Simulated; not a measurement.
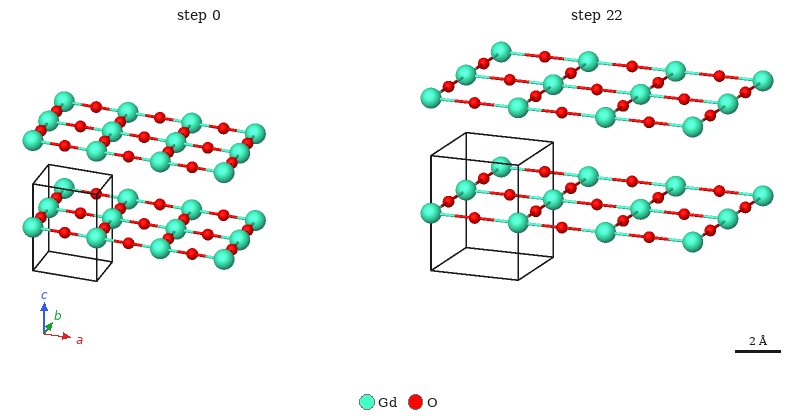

The structure of crystalline GdO₂ (a generated structure, set up in Cmmm) (coarse preliminary run) before (left) and after (right) a relaxation, at one scale.

The picture is a ball-and-stick view of the cell of the calculation, repeated 3 × 2 × 2 with one cell outlined, seen slightly off an axis.

The calculation used DFT PBE, scalar-relativistic, plane waves, PAW. Set-up: plane-wave cutoff 420 eV; k-point mesh 6 × 6 × 4; occupations gaussian; smearing width 0.1 eV; collinear spin; cell and atoms relaxed; force threshold 0.04 eV/Å; at most 70 steps.

What changed between the two?

Answer. The atoms keep their places relative to the cell (all moves are under 0.005 Å). Cell: a = b 3.431 → 4.296 Å (+25.2 %), c 4.079 → 5.408 Å (+32.6 %), γ 110.7° → 91.0°. Volume +122.1 %. Some distances before and after: Gd–Gd 3.431 → 4.296 Å, Gd–O 1.715 → 2.148 Å. Bond angles that change, for instance: O–Gd–O 110.7° → 91.0°, O–Gd–O 69.3° → 89.0°. The space group stays Cmmm (No. 65). After 17 accepted moves (22 points after the start) the energy has fallen by 10.591 eV per cell of the calculation. All forces vanish by symmetry, so only the cell relaxes. The pressure goes from 119.09 to 0.06 GPa. The SCF was repeated 5 times at an unchanged geometry on a basis and grid sized afresh for the cell, which shifted the energy by 0.738 eV per cell of the calculation at most.

Limits of the set-up: the k-point mesh is coarse for a cell with partly filled bands.

Run time: the PBE cell relaxation behind this (3 atoms in its input) took 3.4 min of wall time on one thread of AMD EPYC 7R43 (Zen 3), with a peak memory of 0.5 GiB. The command was `dft run input.yaml --threads 1 --pin off --max-ram 2560MiB --backend cpu --events-out ev --progress --plain --runs-dir out`. The host was shared with other jobs. The program was a development build.
